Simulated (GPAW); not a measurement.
# Collinear magnetic orders of 1 ML Fe on Ta(110), 3 substrate layers with GPAW, part 2 of 2

Does 1 ML Fe on Ta(110), 3 substrate layers prefer parallel or opposed moments, or none?

GPAW 26.7.0; PBE; plane waves with GPAW's PAW setups, scalar-relativistic.

So far, largest spin moment in the augmentation sphere (μB): step 2 (order 1, typed as ferro +) 2.58.

**3. Order 2, typed as antiferro q=(0,1/2,0) +-**

Reversing part of the moments tests the sign of the couplings between them.

The cell is doubled to 8 atoms to hold this order. Its mesh is chosen so that both cells sample the same points.

order2.py reads:

```python
import json
import numpy as np
from ase import Atoms
from ase.parallel import paropen, parprint
from gpaw import GPAW

atoms = Atoms(['Ta', 'Ta', 'Ta', 'Ta', 'Ta', 'Ta', 'Fe', 'Fe'],
    cell=[[1.65128, -2.335263, 0.0],
         [3.30256, 4.670526, 0.0],
         [0.0, 0.0, 20.794118]],
    scaled_positions=[[0.0, 0.0, 0.336634],
         [0.0, 0.5, 0.336634],
         [0.5, 0.25, 0.448938],
         [0.5, 0.75, 0.448938],
         [0.0, 0.0, 0.561242],
         [0.0, 0.5, 0.561242],
         [0.5, 0.25, 0.663366],
         [0.5, 0.75, 0.663366]],
    pbc=True,
    magmoms=[0.0, 0.0, 0.0, 0.0, 0.0, 0.0, 2.8, -2.8])
atoms.calc = GPAW(mode={'name': 'pw', 'ecut': 500},
    xc='PBE',
    kpts={'size': (12, 6, 1), 'gamma': True},
    occupations={'name': 'fermi-dirac', 'width': 0.05},
    convergence={'density': 1e-05, 'energy': 1e-05},
    maxiter=250,
    symmetry={'tolerance': 1e-4},
    txt='order2.txt')
e = atoms.get_potential_energy(force_consistent=True)
res = {'free_energy': e, 'energy_sigma0': atoms.get_potential_energy(), 'fermi_energy': atoms.calc.get_fermi_level()}
res['moments'] = atoms.get_magnetic_moments().tolist()
res['total'] = atoms.get_magnetic_moment()
parprint('site moments (muB):', np.round(res['moments'], 3))
parprint(f"total moment: {res['total']:.3f} muB")
parprint(f'free energy: {e:.6f} eV')
atoms.calc.write('order2.gpw')
with paropen('results.json', 'w') as f:
    json.dump(res, f)
```

Command:

```
$ OMP_NUM_THREADS=1 mpirun -n 4 gpaw python order2.py > order2.log
```

Numbers of over 12 decimals in the logs are rounded to 6 here.

Output:

```text
site moments (muB): [ 0.     0.     0.004 -0.004 -0.    -0.     2.563 -2.563]
total moment: -0.000 muB
free energy: -72.163711 eV

--- order2.txt ---
Input parameters:
  mode=PW(ecut=500),
  convergence={'density': 1e-05, 'energy': 1e-05},
  kpts=MonkhorstPack(size=(12, 6, 1), gamma=True),
  maxiter=250,
  occupations=Occupations(name='fermi-dirac', width=0.05),
  symmetry=Symmetry(tolerance=0.0001),
  xc=XC(name='PBE')

Diagonalizing LCAO Hamiltonian
Converting LCAO to pw mode

                 Fe
           Fe
             Ta

       Ta
                 Ta

           Ta
             Ta
       Ta

Atoms  # Å, Bohr magnetons
|   | symbol |        x |        y |         z |    initial magnetic moments |
|---|--------|----------|----------|-----------|-----------------------------|
| 0 |     Ta | 0.000000 | 0.000000 |  7.000007 | ( 0.0000,  0.0000,  0.0000) |
| 1 |     Ta | 1.651280 | 2.335263 |  7.000007 | ( 0.0000,  0.0000,  0.0000) |
| 2 |     Ta | 1.651280 | 0.000000 |  9.335270 | ( 0.0000,  0.0000,  0.0000) |
| 3 |     Ta | 3.302560 | 2.335263 |  9.335270 | ( 0.0000,  0.0000,  0.0000) |
| 4 |     Ta | 0.000000 | 0.000000 | 11.670532 | ( 0.0000,  0.0000,  0.0000) |
| 5 |     Ta | 1.651280 | 2.335263 | 11.670532 | ( 0.0000,  0.0000,  0.0000) |
| 6 |     Fe | 1.651280 | 0.000000 | 13.794111 | ( 0.0000,  0.0000,  2.8000) |
| 7 |     Fe | 3.302560 | 2.335263 | 13.794111 | ( 0.0000,  0.0000, -2.8000) |

Unit cell  # Å
| periodic |        x |         y |         z |   lengths |     angles |
|----------|----------|-----------|-----------|-----------|------------|
|      yes | 1.651280 | -2.335263 |  0.000000 |  2.860101 |  90.000000 |
|      yes | 3.302560 |  4.670526 |  0.000000 |  5.720202 |  90.000000 |
|      yes | 0.000000 |  0.000000 | 20.794118 | 20.794118 | 109.471231 |

Number of symmetries: 1

BZ-sampling:
  Number of BZ points: 72
  Number of IBZ points: 38

  Monkhorst-Pack size: [12, 6, 1]
  Monkhorst-Pack shift: [0.041667, 0.083333, 0.0]

Plane wave coefficients: 8192
Cutoff: 500.0 eV

Spin-components: 2 (collinear spins)
Bands:           61
Projectors:      48
Spin-degeneracy: 1
Datatype:        complex128

Parallelization:
  kpt:    4
  domain: 1
  band:   1

Density:
  Valence electrons: 94.0
  Components: 2
  Grid points: [ 15  30 108]
  Charge: 0.0  # |e|

Potential:
  Grid points: [ 15  30 108]

[... setups left out ...]
Reference energy: -2614273.557605  # eV

eigensolver:
  PPCG
  Converge bands: occupied
  niter=2

density mixing:
  MSR1-Mixer
  Pratt-step length: 0.05
  Maximum mixing coefficient: 0.75
  Old densities: 10
  SVD Regularization: 0.005
  Good broyden scale: 1.0
  Trust region scale: 1.0
  Backstep threshold: 4.0
  History deletion threshold: 6.0
  Fourier metric: weight=20.0, sigma=0.015

occupation numbers:
  Fermi-Dirac:
    width: 0.0500  # eV

poisson solver:
  ecut: 4000.0  # eV

xc functional:
  name: PBE with 2 nearest neighbor stencil

convergence criteria:
- Maximum integral of absolute [dens]ity change: 1e-05 electrons / valence electron
- Maximum [total energy] change in last 3 cyles: 1e-05 eV / valence electron
- Maximum integral of absolute [eigenst]ate change: 4e-08 eV^2 / valence electron
maximum number of iterations: 250

SCF iterations
|iter     |      energy | eigst |  dens |  magmom |
|---------|-------------|-------|-------|---------|
|iter:   1|       0s |  -75.795030 | +0.17 |       |  -0.0000|
|iter:   2|      17s |  -79.080854 | -0.55 | -1.00 |  +0.0000|
|iter:   3|      34s |  -73.973922 | -1.19 | -0.88 |  +0.0000|
|iter:   4|      51s |  -73.287208 | -1.74 | -1.08 |  +0.0000|
|iter:   5|      68s |  -72.703793 | -1.67 | -1.16 |  -0.0000|
|iter:   6|      85s |  -72.362839 | -1.68 | -1.25 |  +0.0000|
|iter:   7|     102s |  -72.121724 | -1.79 | -1.30 |  -0.0000|
|iter:   8|     119s |  -72.044216 | -2.18 | -1.50 |  +0.0000|
|iter:   9|     136s |  -72.092975 | -2.22 | -1.59 |  -0.0000|
|iter:  10|     153s |  -72.067895 | -2.77 | -1.77 |  +0.0000|
|iter:  11|     170s |  -72.107039 | -3.00 | -2.01 |  -0.0000|
|iter:  12|     187s |  -72.113460 | -3.59 | -2.29 |  +0.0000|
|iter:  13|     204s |  -72.117110 | -4.11 | -2.53 |  -0.0000|
|iter:  14|     221s |  -72.118857 | -4.44 | -2.83 |  +0.0000|
|iter:  15|     237s |  -72.119768 | -4.68 | -3.14 |  -0.0000|
|iter:  16|     254s |  -72.120157 | -5.04 | -3.37 |  +0.0000|
|iter:  17|     271s |  -72.120022c| -5.35 | -3.36 |  -0.0000|
|iter:  18|     288s |  -72.120127c| -5.74 | -3.62 |  +0.0001|
|iter:  19|     305s |  -72.120176c| -5.72 | -3.79 |  -0.0004|
|iter:  20|     322s |  -72.120112c| -5.90 | -3.42 |  +0.0000|
|iter:  21|     338s |  -72.120098c| -6.34 | -4.16 |  -0.0000|
|iter:  22|     356s |  -72.120143c| -6.43 | -3.61 |  -0.0000|
|iter:  23|     373s |  -72.120242c| -5.36 | -4.11 |  -0.0001|
|iter:  24|     390s |  -72.120134c| -5.56 | -2.96 |  -0.0000|
|iter:  25|     407s |  -72.120149c| -6.64 | -4.35 |  -0.0000|
|iter:  26|     423s |  -72.120152c| -7.61c| -4.80 |  -0.0000|
|iter:  27|     431s |  -72.120148c| -7.79c| -4.83 |  -0.0000|
|iter:  28|     439s |  -72.120151c| -7.91c| -4.89 |  -0.0000|
|iter:  29|     447s |  -72.120149c| -8.46c| -5.37c|  -0.0000|

Converged in 29 steps
Energy contributions relative to reference atoms: (reference = -2614273.557605)

Energy contributions:
  Kinetic:          33.842344
  Coulomb:         -38.313171
  Zero:             -1.479222
  External:          0.000000
  Xc:              -66.126538
  Entropy:          -0.087124
  Spinorbit:         0.000000
  ----------------------------
  Free energy:     -72.163711
  Extrapolated:    -72.120149

dipole moment: (-23.734658, -33.565816, 0.151284)  # |e|*Ang

Total magnetic moment: (0.000000, 0.000000, -0.000007)

Local magnetic moments
|        x |        y |         z |
|----------|----------|-----------|
| 0.000000 | 0.000000 |  0.000000 |  # Ta   0
| 0.000000 | 0.000000 |  0.000000 |  # Ta   1
| 0.000000 | 0.000000 |  0.004266 |  # Ta   2
| 0.000000 | 0.000000 | -0.004266 |  # Ta   3
| 0.000000 | 0.000000 | -0.000001 |  # Ta   4
| 0.000000 | 0.000000 | -0.000001 |  # Ta   5
| 0.000000 | 0.000000 |  2.562582 |  # Fe   6
| 0.000000 | 0.000000 | -2.562585 |  # Fe   7

Fermi level: 2.336
Eigenvalues  # (at kpt = [-0.000, 0.000, 0.000])
| band index |      eig [eV] | occ [0-1] |      eig [eV] | occ [0-1] |
|------------|---------------|-----------|---------------|-----------|
|          0 |       -65.040 |     1.000 |       -65.040 |     1.000 |
|        ... |               |           |               |           |
|         37 |         0.877 |     1.000 |         0.877 |     1.000 |
|         38 |         0.940 |     1.000 |         0.940 |     1.000 |
|         39 |         0.982 |     1.000 |         0.982 |     1.000 |
|         40 |         1.510 |     1.000 |         1.510 |     1.000 |
|         41 |         1.670 |     1.000 |         1.670 |     1.000 |
|         42 |         1.837 |     1.000 |         1.837 |     1.000 |
|         43 |         1.942 |     1.000 |         1.942 |     1.000 |
|         44 |         2.149 |     0.976 |         2.149 |     0.976 |
|         45 |         2.340 |     0.479 |         2.340 |     0.479 |
|         46 |         2.571 |     0.009 |         2.571 |     0.009 |
|         47 |         2.678 |     0.001 |         2.678 |     0.001 |
|         48 |         2.750 |     0.000 |         2.750 |     0.000 |
|         49 |         2.865 |     0.000 |         2.865 |     0.000 |
|         50 |         3.387 |     0.000 |         3.387 |     0.000 |
|         51 |         3.394 |     0.000 |         3.394 |     0.000 |
|         52 |         3.428 |     0.000 |         3.428 |     0.000 |
|        ... |               |           |               |           |
|         60 |         5.858 |     0.000 |         5.858 |     0.000 |

No gap
No difference between direct/indirect transitions
```

It took 7.9 min on 4 MPI ranks of Arm Neoverse V1, shared host; peak memory 1.9 GiB.

Spin moment in the augmentation sphere by atom:

| atom | spin moment in the augmentation sphere (μB) |
| --- | --- |
| Ta1 | 0.00 |
| Ta2 | 0.00 |
| Ta3 | 0.00 |
| Ta4 | 0.00 |
| Ta5 | 0.00 |
| Ta6 | 0.00 |
| Fe7 | 2.56 |
| Fe8 | -2.56 |

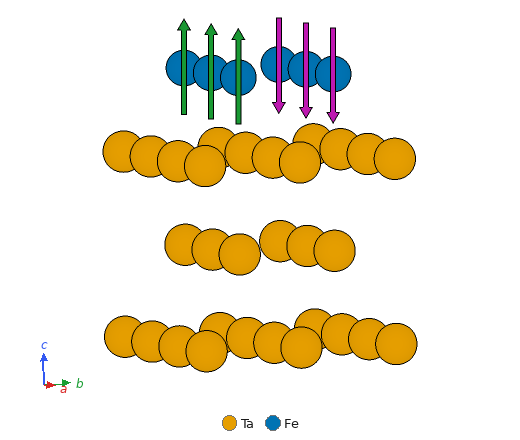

Spin moment in the augmentation sphere as arrows, the longest 2.56 μB. Up and down stand for the sign. Arrows give size and sign along the axis of quantisation, drawn up and down the page. The two directions have two colours. 3×1×1 cells are drawn. Some periodic images of atoms are drawn too.

This step gave:

| Property | Result |
| --- | --- |
| magnetization | 0 μB |
| final state | antiferromagnetic |

It lies 79.2 meV a seeded atom over the first start, and its largest moment is 2.56 μB against 2.58 μB.

**4. Order 3, typed as antiferro q=(1/2,1/2,0) +-**

An opposed order shows whether the pairs that it reverses prefer unlike signs.

This order needs a doubled cell of 8 atoms. Its mesh is chosen so that both cells sample the same points.

order3.py reads:

```python
import json
import numpy as np
from ase import Atoms
from ase.parallel import paropen, parprint
from gpaw import GPAW

atoms = Atoms(['Ta', 'Ta', 'Ta', 'Ta', 'Ta', 'Ta', 'Fe', 'Fe'],
    cell=[[3.30256, -4.670526, 0.0],
         [3.30256, 0.0, 0.0],
         [0.0, 0.0, 20.794118]],
    scaled_positions=[[0.0, 0.0, 0.336634],
         [0.5, 0.0, 0.336634],
         [0.0, 0.5, 0.448938],
         [0.5, 0.5, 0.448938],
         [0.0, 0.0, 0.561242],
         [0.5, 0.0, 0.561242],
         [0.0, 0.5, 0.663366],
         [0.5, 0.5, 0.663366]],
    pbc=True,
    magmoms=[0.0, 0.0, 0.0, 0.0, 0.0, 0.0, 2.8, -2.8])
atoms.calc = GPAW(mode={'name': 'pw', 'ecut': 500},
    xc='PBE',
    kpts={'size': (6, 12, 1), 'gamma': True},
    occupations={'name': 'fermi-dirac', 'width': 0.05},
    convergence={'density': 1e-05, 'energy': 1e-05},
    maxiter=250,
    symmetry={'tolerance': 1e-4},
    txt='order3.txt')
e = atoms.get_potential_energy(force_consistent=True)
res = {'free_energy': e, 'energy_sigma0': atoms.get_potential_energy(), 'fermi_energy': atoms.calc.get_fermi_level()}
res['moments'] = atoms.get_magnetic_moments().tolist()
res['total'] = atoms.get_magnetic_moment()
parprint('site moments (muB):', np.round(res['moments'], 3))
parprint(f"total moment: {res['total']:.3f} muB")
parprint(f'free energy: {e:.6f} eV')
atoms.calc.write('order3.gpw')
with paropen('results.json', 'w') as f:
    json.dump(res, f)
```

Command:

```
$ OMP_NUM_THREADS=1 mpirun -n 4 gpaw python order3.py > order3.log
```

Output:

```text
site moments (muB): [ 0.034 -0.034  0.014 -0.014 -0.21   0.21   2.6   -2.6  ]
total moment: 0.000 muB
free energy: -72.160474 eV

--- order3.txt ---
Input parameters:
  mode=PW(ecut=500),
  convergence={'density': 1e-05, 'energy': 1e-05},
  kpts=MonkhorstPack(size=(6, 12, 1), gamma=True),
  maxiter=250,
  occupations=Occupations(name='fermi-dirac', width=0.05),
  symmetry=Symmetry(tolerance=0.0001),
  xc=XC(name='PBE')
[...]
|         40 |         1.622 |     1.000 |         1.622 |     1.000 |
[...]
|         50 |         3.231 |     0.000 |         3.231 |     0.000 |
|         51 |         3.386 |     0.000 |         3.386 |     0.000 |
|         52 |         3.763 |     0.000 |         3.763 |     0.000 |
|        ... |               |           |               |           |
|         60 |         5.959 |     0.000 |         5.959 |     0.000 |

No gap
No difference between direct/indirect transitions

[key lines of the parts left out:]
Free energy:     -72.160474
Converged in 29 steps
dipole moment: (-91.093172, 61.691898, 0.139729)  # |e|*Ang
Fermi level: 2.343
```

The job ended after 9.5 min (4 MPI ranks; peak memory 1.9 GiB; 38 min of CPU time).

Spin moment in the augmentation sphere by atom:

| atom | spin moment in the augmentation sphere (μB) |
| --- | --- |
| Ta1 | 0.03 |
| Ta2 | -0.03 |
| Ta3 | 0.01 |
| Ta4 | -0.01 |
| Ta5 | -0.21 |
| Ta6 | 0.21 |
| Fe7 | 2.60 |
| Fe8 | -2.60 |

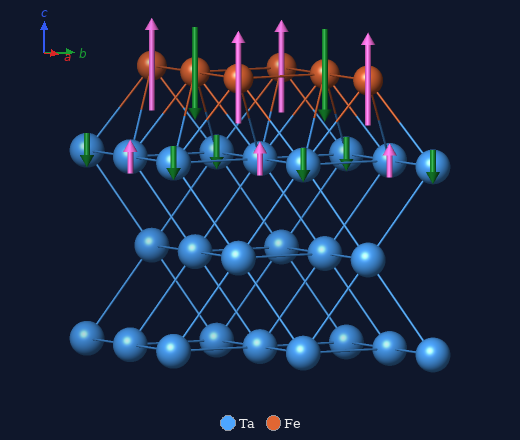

Spin moment in the augmentation sphere as arrows, the longest 2.60 μB. Up and down stand for the sign. Arrows give size and sign along the axis of quantisation, drawn up and down the page. Each arrow also spans its atom, so small moments look longer than they are. The two directions have two colours. 1×2×1 cells are drawn. Some periodic images of atoms are drawn too.

Read from the output:

```
magnetization : 0 μB
final state   : antiferromagnetic
```

It lies 80.8 meV a seeded atom over the first start, and its largest moment is 2.60 μB against 2.58 μB.

**5. Order 4, typed as no spin polarisation**

A run without seeds gives the energy of the state without moments.

nospin.py reads:

```python
import json
import numpy as np
from ase import Atoms
from ase.parallel import paropen, parprint
from gpaw import GPAW

atoms = Atoms(['Ta', 'Ta', 'Ta', 'Fe'],
    cell=[[1.65128, -2.335263, 0.0],
         [1.65128, 2.335263, 0.0],
         [0.0, 0.0, 20.794118]],
    scaled_positions=[[0.0, 0.0, 0.336634],
         [0.5, 0.5, 0.448938],
         [0.0, 0.0, 0.561242],
         [0.5, 0.5, 0.663366]],
    pbc=True)
atoms.calc = GPAW(mode={'name': 'pw', 'ecut': 500},
    xc='PBE',
    kpts={'size': (12, 12, 1), 'gamma': True},
    occupations={'name': 'fermi-dirac', 'width': 0.05},
    convergence={'density': 1e-05, 'energy': 1e-05},
    maxiter=250,
    symmetry={'tolerance': 1e-4},
    txt='nospin.txt')
e = atoms.get_potential_energy(force_consistent=True)
res = {'free_energy': e, 'energy_sigma0': atoms.get_potential_energy(), 'fermi_energy': atoms.calc.get_fermi_level()}
parprint(f'free energy: {e:.6f} eV')
atoms.calc.write('nospin.gpw')
with paropen('results.json', 'w') as f:
    json.dump(res, f)
```

Command:

```
$ OMP_NUM_THREADS=1 mpirun -n 4 gpaw python nospin.py > nospin.log
```

Output:

```text
free energy: -35.556615 eV

--- nospin.txt ---
Input parameters:
  mode=PW(ecut=500),
  convergence={'density': 1e-05, 'energy': 1e-05},
  kpts=MonkhorstPack(size=(12, 12, 1), gamma=True),
  maxiter=250,
  occupations=Occupations(name='fermi-dirac', width=0.05),
  symmetry=Symmetry(tolerance=0.0001),
  xc=XC(name='PBE')

Diagonalizing LCAO Hamiltonian
Converting LCAO to pw mode

           Fe

       Ta

           Ta

[...]
|        ... |               |           |
|         15 |        -1.632 |     2.000 |
|         16 |         0.589 |     2.000 |
|         17 |         1.023 |     2.000 |
|         18 |         1.449 |     2.000 |
[...]
|         28 |         3.646 |     0.000 |
|         29 |         5.401 |     0.000 |
|         30 |         5.594 |     0.000 |
|        ... |               |           |
|         32 |         5.801 |     0.000 |

No gap
No difference between direct/indirect transitions

[key lines of the parts left out:]
Free energy:     -35.556615
Converged in 22 steps
dipole moment: (-23.741470, -0.000000, 0.053914)  # |e|*Ang
Fermi level: 2.221
```

It took 50 s on 4 MPI ranks; peak memory 0.89 GiB; 3.3 min of CPU time.

Numbers from this step:

```yaml
final_state: non-magnetic (no spin polarisation)
```

It lies 604 meV a seeded atom over the first start.

**6. The states side by side**

These are free energies at a smearing of 0.05 eV, so its entropy term is in the differences. They are divided by the number of seeded atoms, so that cells of unlike size compare. Wavevectors q in the names are fractions of the reciprocal vectors of the first run's cell.

Orders:

| start | final state | typed order kept | energy over the lowest (meV a seeded atom) | largest site moment (μB) | net moment (μB a primitive cell) | mesh matched | CPU time (s) |
| --- | --- | --- | --- | --- | --- | --- | --- |
| ferro + | ferromagnetic | yes | 0 | 2.575 | 2.249 | yes | 432.9 |
| antiferro q=(0,1/2,0) +- | antiferromagnetic | yes | 79.18 | 2.563 | 0 | yes | 1899 |
| antiferro q=(1/2,1/2,0) +- | antiferromagnetic | yes | 80.8 | 2.6 | 0 | yes | 2291 |
| no spin polarisation | non-magnetic | - | 604.4 | 0 | 0 | yes | 198.1 |

**7. Outcome**

- lowest state found: ferromagnetic (typed ferro +)
- largest site moment: 2.58 μB
- next state: antiferromagnetic, 79.2 meV a seeded atom higher
- energy gained by spin polarisation: 604 meV a seeded atom

The lowest state found is ferromagnetic, reached from the start ferro +, with moments up to 2.58 μB. The next state costs 79 meV a seeded atom. Only 4 starts are shown; other collinear patterns, canted and longer-period orders are not.

[Logs and program files are shortened in this print: banners, set-up blocks, solver, clock and traceback lines can be left out without a mark of their own.]

[Logs are printed without paths, hosts, clocks, repeated set-up lines and the standing remarks that a program may print on its own settings, such as how far it seeks lower states.]

[Hosts, paths, dates, database ids (printed as entryN), source tags and the programs' standing remarks are cut or masked in the printed files.]

[Where a cell is said to come from a database of computed structures, the database is the Materials Project.]
